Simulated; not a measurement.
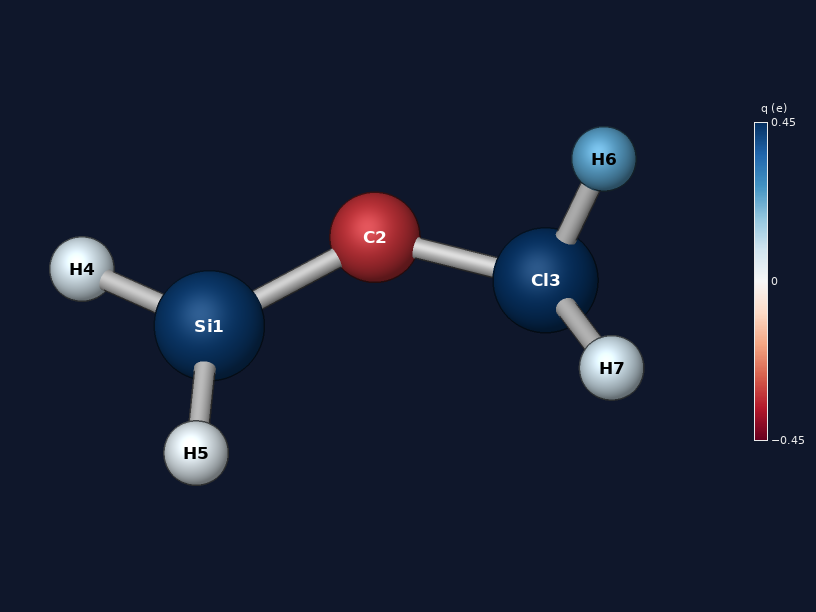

Atoms are coloured by their Mulliken charges. The species has charge +1 and is a spin singlet. The geometry was computed by an optimisation with PBE-D4/def2-SVP. No frequency run is at hand to confirm it as a minimum. Level of theory: RKS PBE-D4/def2-SVP.

### Which atom carries the highest charge (most positive or least negative)?

Cl3 (0.44 e).

### And the lowest?

C2 (−0.33 e).

List the Mulliken charges.

| atom | value (e) |
| --- | --- |
| Si1 | 0.43 |
| C2 | −0.33 |
| Cl3 | 0.44 |
| H4 | 0.07 |
| H5 | 0.05 |
| H6 | 0.24 |
| H7 | 0.09 |

Mulliken values depend strongly on the basis set and can even reverse the polarity of a bond.

Cost: the run behind this (7 atoms in its input) took 27 s (wall time) on 2 threads of Arm Neoverse V1. The host was shared, and the program was a development build.
